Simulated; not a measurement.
# States layer by layer in four layers of 1T-VO₂

The density of states of four layers of 1T-VO₂, projected onto the atoms of each layer (PBE-D3(BJ), 18 × 18 k-points in the plane). Symbols along the top name the layers, the dashed line is the Fermi level. The brightest or darkest 1 % of values share one colour.

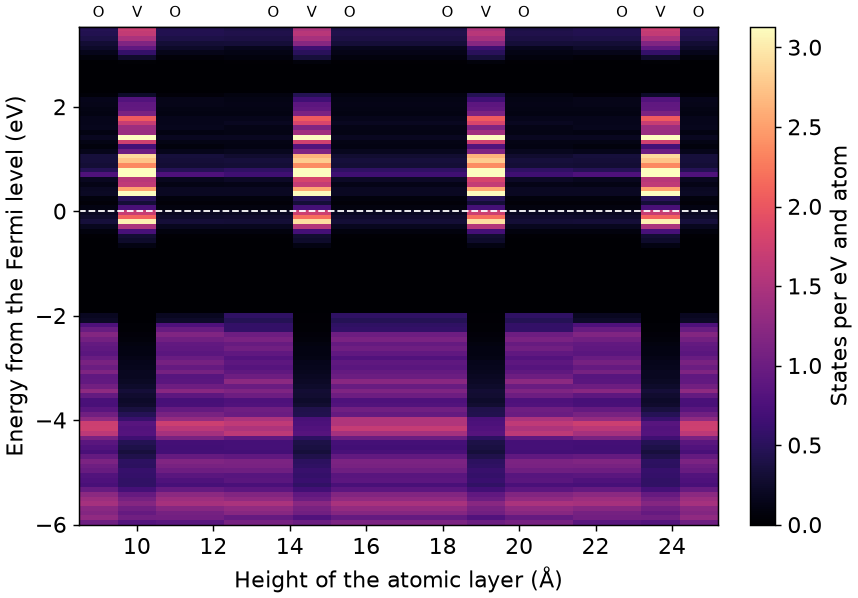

Within 1 eV of the Fermi level the V layers at 10.0, 14.6, 19.1 and 23.7 Å have the most states, 1.54 per eV and atom, and eight of the O layers the fewest, 0.18. Only some of the empty bands were computed, so the map stops below the last of them and may lack states near its top. Whether such a sheet can be made isn't tested here.

Measured cost: 99 s on 4 threads of Arm Neoverse V2, shared host (SCF, bands and DOS, PBE-D3(BJ), spin-polarised, VO2, 12 atoms, k-mesh 18×18×1, cutoff 420 eV).
